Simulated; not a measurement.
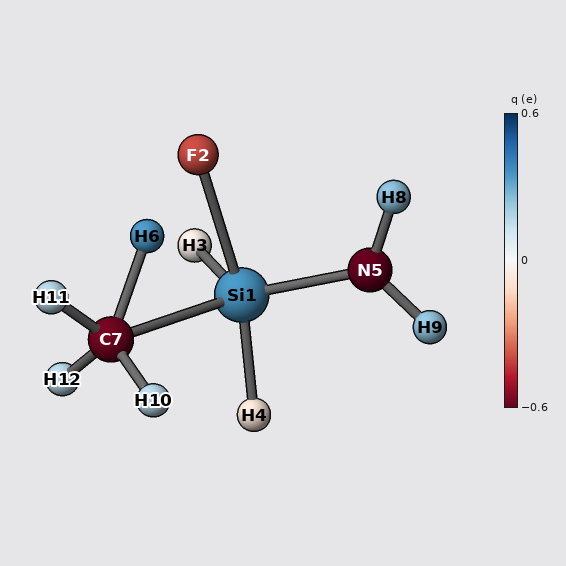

Atoms are coloured by their Mulliken charges. The geometry was computed by a saddle-point search with PBE0-D4/def2-TZVP. Properties computed with RKS PBE0-D4/def2-TZVP.

Give the Mulliken charges atom by atom.

```tsv
atom	value (e)
Si1	0.35
F2	−0.39
H3	−0.04
H4	−0.07
N5	−0.60
H6	0.34
C7	−0.57
H8	0.25
H9	0.24
H10	0.16
H11	0.17
H12	0.16
```

Mulliken values depend strongly on the basis set and can even reverse the polarity of a bond.

Timing: the PBE0-D4/def2-TZVP vibrational analysis behind this (12 atoms in its input) took 2.2 min (wall time) on 4 threads of Arm Neoverse V1. The host was shared with other jobs. The program was a development build.
